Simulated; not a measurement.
# Calculations on GaNH4

## 1. Relaxation

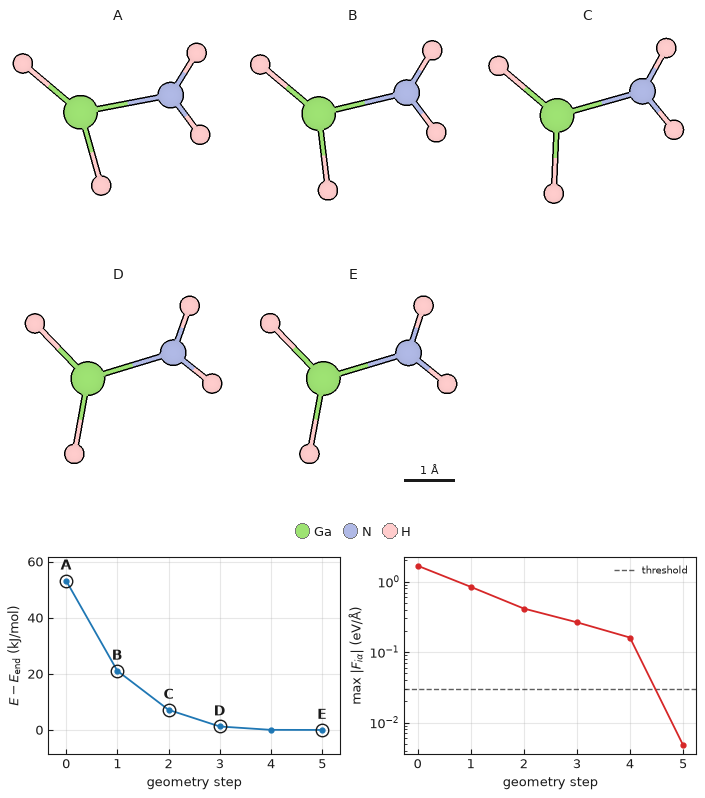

Frames of a relaxation of GaNH4, marked on the history of the run. Style: ball-and-stick. Shown face on.

The run was meant to prepare an end point of a later path (reaction) calculation, from a guessed geometry; whether the relaxed structure still is that end point isn't judged here.

Computed with an electronic-structure code, RKS BHLYP/def2-SVP.

The input:
```yaml
crystal:
  periodic: [false, false, false]
  atoms:
    - { symbol: Ga, position_ang: [0.35704, 0.014744, -0.008235] }
    - { symbol: "N", position_ang: [0.97132, -0.00921, 1.750501] }
    - { symbol: H, position_ang: [0.498968, -0.12062, 2.632686] }
    - { symbol: H, position_ang: [1.970361, 0.02541, 1.864769] }
    - { symbol: H, position_ang: [1.849058, 0.168752, -0.387168] }
    - { symbol: H, position_ang: [-1.083347, -0.079076, -0.529853] }
basis:
  gaussian: { orbitals: def2-SVP }
hamiltonian:
  xc: { name: BHLYP }
relax:
  f_tol: 0.03
  max_steps: 50
output:
  orbitals: {}
```

Command:
```bash
dft run input.yaml --threads 1 --pin off --max-ram 2048MiB --backend cpu --events-out ev --progress --plain --runs-dir out
```

Q: What happens along the run?

A: Over 5 geometry steps the energy falls by 53.2 kJ/mol. The largest force component goes from 1.7 to 0.0048 eV/Å. The largest move after the best rigid fit is that of H5, 0.58 Å. By element the largest moves are H 0.58 Å, Ga 0.22 Å, N 0.07 Å. Among the contacts that change: Ga1–N2 1.863 → 1.808 Å, Ga1–H6 1.535 → 1.559 Å, Ga1–H5 1.547 → 1.559 Å. Bond angles that change, for instance: N2–Ga1–H5 85.1° → 117.1°, H5–Ga1–H6 145.9° → 125.7°, N2–Ga1–H6 129.0° → 117.1°. Cost: 11 s on 1 thread of Arm Neoverse V2, with other jobs on the host, peak memory 0.12 GiB. From step 0 to 1: H5 moves most (0.20 Å), energy −32.1 kJ/mol. From step 1 to 2: H5 moves most (0.20 Å), energy −13.9 kJ/mol. From step 2 to 3: H4 moves most (0.20 Å), energy −5.93 kJ/mol. From step 3 to 5: Ga1 moves most (0.04 Å), energy −1.23 kJ/mol.

```json
{"step": "0", "E − E(0), kJ/mol": "0.00", "largest force component, eV/Å": "1.6854"}
{"step": "1", "E − E(0), kJ/mol": "-32.13", "largest force component, eV/Å": "0.8457"}
{"step": "2", "E − E(0), kJ/mol": "-46.06", "largest force component, eV/Å": "0.4156"}
{"step": "3", "E − E(0), kJ/mol": "-51.99", "largest force component, eV/Å": "0.2652"}
{"step": "4", "E − E(0), kJ/mol": "-53.20", "largest force component, eV/Å": "0.1610"}
{"step": "5", "E − E(0), kJ/mol": "-53.23", "largest force component, eV/Å": "0.0048"}
```

## 2. Relaxation

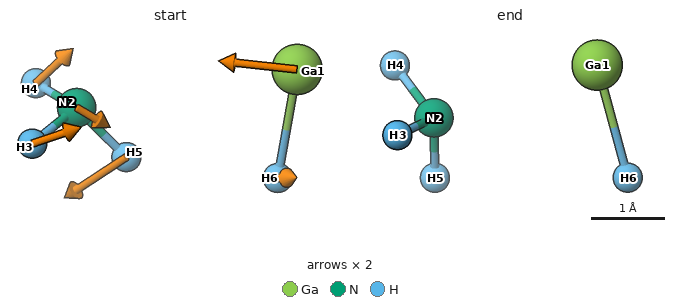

The structure of GaNH₄ before (left) and after (right) a relaxation, at one scale. The orange arrows give the displacements, 2 times their true length.

A ball-and-stick model, seen at a tilt.

The run was meant to prepare an end point of a later path (reaction) calculation, from a guessed geometry; whether the relaxed structure still is that end point isn't judged here.

Computed with RKS BHLYP/def2-SVP. Set-up: no spin polarisation; force threshold 0.03 eV/Å; at most 50 steps.

Question: What changed between the two?

Answer: The energy falls by 30.4 kJ/mol in 6 accepted moves (7 points after the start). The largest force component goes from 0.79 to 0.021 eV/Å. The line search rejected the trial step at point 5 of the run, counted from 0. H5 moves most after the best rigid fit: 0.61 Å. By element the largest moves are H 0.61 Å, Ga 0.56 Å, N 0.29 Å. Among the contacts that change: Ga1–N2 3.116 → 2.417 Å, N2–H5 1.033 → 1.012 Å, Ga1–H6 1.689 → 1.679 Å.

## 3. Path

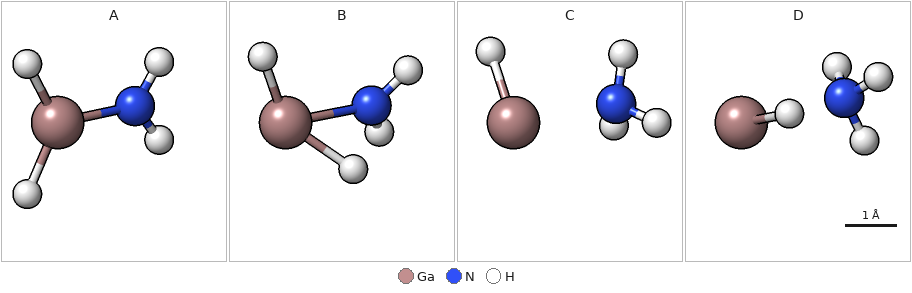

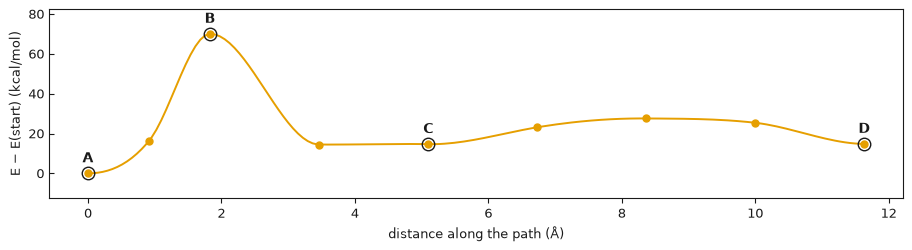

NEB run on GaNH$_{4}$. Images are numbered from 0 (start) to 8 (end). Frames A to D are images 0, 2, 4, 8. A ball-and-stick model, seen at a tilt.

All numbers below come from an electronic-structure code, RKS BHLYP/def2-SVP.

Input file:
```yaml
crystal:
  periodic: [false, false, false]
  atoms:
    - { symbol: Ga, position_ang: [0.564166, 0.030232, 0.054464] }
    - { symbol: "N", position_ang: [0.978893, -0.033775, 1.812726] }
    - { symbol: H, position_ang: [0.303822, -0.130797, 2.552152] }
    - { symbol: H, position_ang: [1.914485, 0.02271, 2.177813] }
    - { symbol: H, position_ang: [1.746192, 0.183915, -0.949825] }
    - { symbol: H, position_ang: [-0.944158, -0.072286, -0.32463] }
basis:
  gaussian: { orbitals: def2-SVP }
hamiltonian:
  xc: { name: BHLYP }
neb:
  order_check: false
  images: 7
  f_tol: 0.05
  max_iterations: 60
  final_atoms:
    - { symbol: Ga, position_ang: [-0.48761287, -1.20876815, 0.2625798] }
    - { symbol: "N", position_ang: [1.21223387, 0.12799431, 1.34210518] }
    - { symbol: H, position_ang: [0.82809391, 0.59002697, 2.15819822] }
    - { symbol: H, position_ang: [1.99568184, -0.42927094, 1.65932377] }
    - { symbol: H, position_ang: [1.56064247, 0.84585896, 0.71998167] }
    - { symbol: H, position_ang: [-0.54563923, 0.07415785, -0.81948864] }
  initial_path:
    images:
      - { positions_ang: [[0.564166, 0.030232, 0.054464], [0.978893, -0.033775, 1.812726], [0.303822, -0.130797, 2.552152], [1.914485, 0.02271, 2.177813], [1.746192, 0.183915, -0.949825], [-0.944158, -0.072286, -0.32463]] }
      - { positions_ang: [[0.42442433, 0.02575955, 0.03976153], [1.08015247, -0.02787075, 1.76431611], [0.35332655, -0.16777893, 2.44960973], [2.00080129, 0.07967009, 2.17239533], [1.75025604, 0.13731653, -0.66062265], [-1.04556068, -0.04709749, -0.44276005]] }
      - { positions_ang: [[0.28468266, 0.0212871, 0.02505906], [1.18141193, -0.0219665, 1.71590623], [0.40283111, -0.20476086, 2.34706745], [2.08711758, 0.13663017, 2.16697767], [1.75432009, 0.09071807, -0.37142031], [-1.14696337, -0.02190897, -0.56089011]] }
      - { positions_ang: [[0.14494099, 0.01681464, 0.01035659], [1.2826714, -0.01606226, 1.66749634], [0.45233566, -0.24174279, 2.24452518], [2.17343387, 0.19359026, 2.16156], [1.75838413, 0.0441196, -0.08221796], [-1.24836605, 0.00327954, -0.67902016]] }
      - { positions_ang: [[0.00519931, 0.01234219, -0.00434588], [1.38393086, -0.01015801, 1.61908646], [0.50184021, -0.27872472, 2.14198291], [2.25975016, 0.25055034, 2.15614233], [1.76244817, -0.00247886, 0.20698439], [-1.34976873, 0.02846806, -0.79715021]] }
      - { positions_ang: [[-0.11800373, -0.29293539, 0.06238554], [1.34100662, 0.02438007, 1.54984114], [0.58340364, -0.0615368, 2.14603674], [2.19373308, 0.08059502, 2.03193769], [1.71199675, 0.20960559, 0.33523371], [-1.14873636, 0.03989051, -0.80273482]] }
      - { positions_ang: [[-0.24120678, -0.59821298, 0.12911696], [1.29808237, 0.05891815, 1.48059582], [0.66496706, 0.15565113, 2.15009057], [2.127716, -0.0893603, 1.90773305], [1.66154532, 0.42169005, 0.46348303], [-0.94770398, 0.05131296, -0.80831942]] }
      - { positions_ang: [[-0.36440982, -0.90349057, 0.19584838], [1.25515812, 0.09345623, 1.4113505], [0.74653048, 0.37283905, 2.15414439], [2.06169892, -0.25931562, 1.78352841], [1.6110939, 0.63377451, 0.59173235], [-0.74667161, 0.0627354, -0.81390403]] }
      - { positions_ang: [[-0.48761287, -1.20876815, 0.2625798], [1.21223387, 0.12799431, 1.34210518], [0.82809391, 0.59002697, 2.15819822], [1.99568184, -0.42927094, 1.65932377], [1.56064247, 0.84585896, 0.71998167], [-0.54563923, 0.07415785, -0.81948864]] }
```

Run as
```bash
dft run input.yaml --threads 1 --pin off --max-ram 2048MiB --backend cpu --events-out ev --progress --plain --runs-dir out
```

Describe the mechanism and the energy profile.

Answer. The highest point, image 2, lies 70.0 kcal/mol above the start and 55.2 kcal/mol above the end; the end is at +14.8 kcal/mol relative to the start. The path has more than one stage, and so few images may leave a stage unresolved. Breaking: Ga–H (1.56 → 2.94 Å), Ga–N (1.81 → 2.42 Å). Forming: H–N (2.88 → 1.01 Å). The band converged in 31 iterations. The largest component of the band force went from 6.9 to 0.037 eV/Å. The climbing image converged on the top of the path. Its vibrational analysis gives one imaginary mode (1591i cm⁻¹), as a transition state must have.
